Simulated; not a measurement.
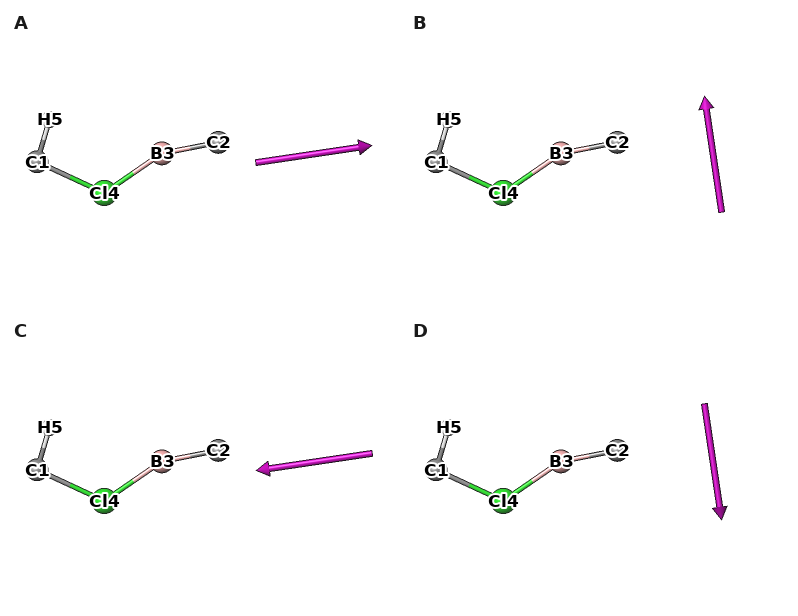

The same molecule four times, each with an arrow. State: neutral, doublet. Computed geometry: PBE-D4/def2-SVP optimisation. No frequency run is at hand to confirm it as a minimum. Method: UKS PBE-D4/def2-SVP.

### Which arrow points along the dipole moment, from the negative to the positive end?

C. The dipole moment is 1.44 D; it points from the side of C2 to the side of C1 (the outermost atoms at the two ends).

The determinant isn't a pure spin state (⟨S²⟩ up to 1.32).

Cost: the run behind this (5 atoms in its input) took 66 s of wall time on 2 threads of Arm Neoverse V1. The host was shared with other jobs. The program was a development build.
